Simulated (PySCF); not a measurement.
Input file:

```
{"job": {"kind": "nmr", "xc": "PBE0", "basis": "pcSseg-1"}, "charge": 0, "multiplicity": 1}
C      1.124825     1.061332     0.690359
C      1.368939    -0.063017     0.026413
C      2.681442    -0.245436    -0.688159
B      0.367778    -1.273843    -0.008160
N     -0.947429    -1.125595    -0.442389
Si    -1.832464     0.210394    -1.135789
N     -3.054505     0.593009     0.020229
H      1.838747     1.871220     0.750399
H      0.200349     1.212448     1.223981
H      3.347955     0.600525    -0.527577
H      3.173045    -1.153333    -0.341928
H      2.507436    -0.355349    -1.758711
H      0.734013    -2.336144     0.347594
H     -1.518527    -1.957231    -0.380839
H     -0.885095     1.265544    -1.494003
H     -2.562234    -0.286006    -2.307847
H     -3.768362     1.256716    -0.231718
H     -2.784671     0.731085     0.981727
```

Launched as:

```sh
OMP_NUM_THREADS=1 python probes_run.py task.json out
```

Geometry: GFN2-xTB.

The calculation used PBE0/pcSseg-1, SCF density, gas phase, non-relativistic in PySCF 2.14.0.

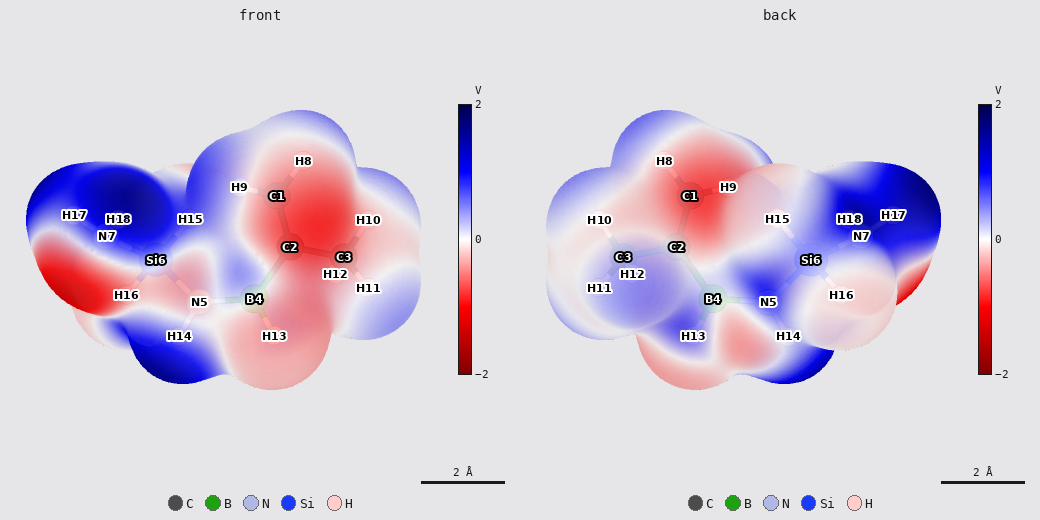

C3H11BN2Si. The electrostatic potential painted on the density surface at 0.002 e/bohr³, seen from the front and from behind; red is negative and blue positive.

**Which sites attract a positive test charge, and which a negative one?**

A positive charge is drawn to the negative regions and a negative charge to the positive ones. The most negative region (about −1.3 V, or −30 kcal/mol for a unit charge) lies over N7, the most positive (about +1.6 V, or +37 kcal/mol for a unit charge) over H14, H17 and H18. N7 is a likely acceptor of a hydrogen bond.

**How polar is the molecule by this calculation?**

Its dipole moment is 1.47 D.

Run time: the PBE0/pcSseg-1 NMR shielding run behind this (18 atoms in its input) needed 63 s (wall time) on one thread of Arm Neoverse N1, with a peak memory of 0.82 GiB. The host was shared with other jobs, which can slow a run.
